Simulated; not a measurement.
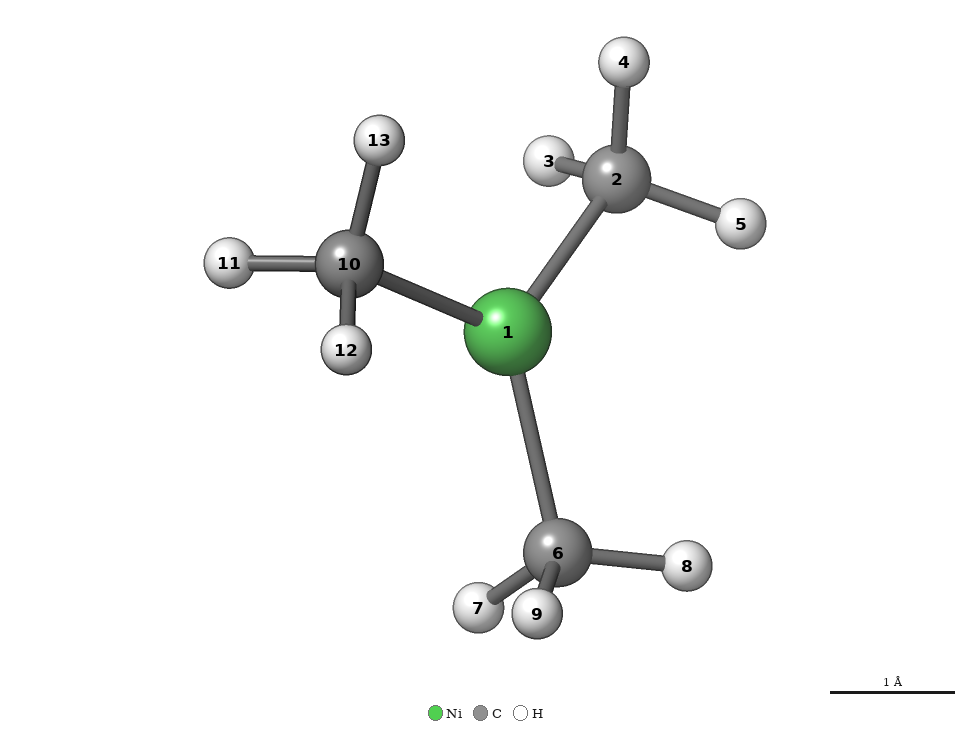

Simulated data, not a measurement (program: the program).

Atoms carry their numbers in the input. State: neutral, quartet. Geometry: a fixed input geometry, not necessarily a minimum. Other spin states may lie lower.

What is the geometry at Ni1?

Answer. Ni1 has 3 neighbours (C2 at 1.84, C6 at 1.84, C10 at 1.84 Å); the arrangement is trigonal planar.

How are the neighbours of atom 2 arranged?

Answer. C2 has 4 neighbours (Ni1 at 1.84, H3 at 1.09, H4 at 1.09, H5 at 1.09 Å); the arrangement is tetrahedral.
